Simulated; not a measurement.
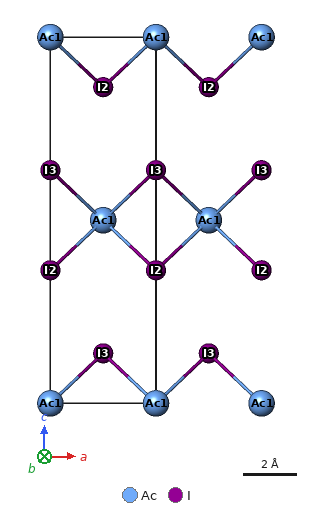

Crystalline AcI2 (built on the MoSi2 type), before the relaxation. The picture is a ball-and-stick view of the conventional cell (2 times the calculation's cell), repeated 2 × 1 × 1 with one cell outlined, seen along the b axis. Lengths and directions refer to the drawn axes.

Level of theory: DFT PBEsol, scalar-relativistic, plane waves, PAW.

Input
```yaml
crystal:
  lattice:
    - [-2.0047681796, 2.0047681796, 6.9531524232]
    - [2.0047681796, -2.0047681796, 6.9531524232]
    - [2.0047681796, 2.0047681796, -6.9531524232]
  atoms:
    - { symbol: Ac, position: [0.0, 0.0, 0.0] }
    - { symbol: I, position: [0.363368746, 0.363368746, 0.0] }
    - { symbol: I, position: [0.636631254, 0.636631254, 0.0] }
basis:
  ecutwfc: 600
  ecutrho_ratio: 5
kpoints:
  mp_grid: { grid: [12, 12, 12] }
hamiltonian:
  xc: pbesol
scf:
  occupations: { method: gaussian, width: 0.05 }
output:
  forces: true
  stress: true
  eigenvalues: true
relax:
  f_tol: 0.01
  max_steps: 40
  cell: { stress_tol: 0.1, fix: [volume] }
```

Where does the relaxation end?

Answer. No atom moves by more than 0.005 Å relative to the cell. The drawn cell changes at constant volume: a = b 4.010 → 3.991 Å (−0.5 %), c 13.906 → 14.036 Å (+0.9 %). The space group stays I4/mmm (No. 139). Over 2 accepted moves (3 points after the start) the energy falls by 1.8 meV per cell of the calculation. Largest force component: 0.03 eV/Å at the start, 0.007 eV/Å at the end. The pressure goes from 0.04 to 0.16 GPa. The SCF was repeated once at an unchanged geometry on a basis and grid sized afresh for the cell, which shifted the energy by less than 0.05 meV per cell of the calculation at most.

Final geometry:

```
Ac I
1.0
    -1.99551    1.99551    7.01779
     1.99551   -1.99551    7.01779
     1.99551    1.99551   -7.01779
Ac I
1 2
Direct
  0.00000 0.00000 0.00000
  0.36347 0.36347 0.00000
  0.63653 0.63653 0.00000
```

The end point in the same view:

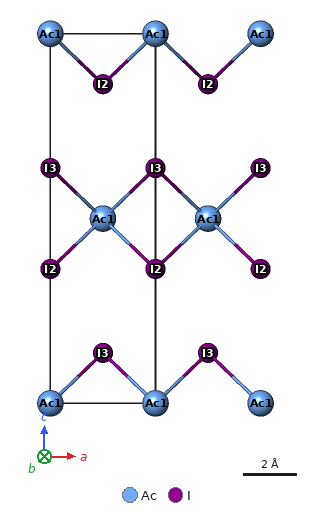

Limits of the set-up: an odd number of electrons was run without spin polarisation, which fails if the electron would localise.

Time and hardware: the PBEsol fixed-volume relaxation behind this (3 atoms in its input) took 2.1 min on 4 threads (processor not recorded). The program was a development build.
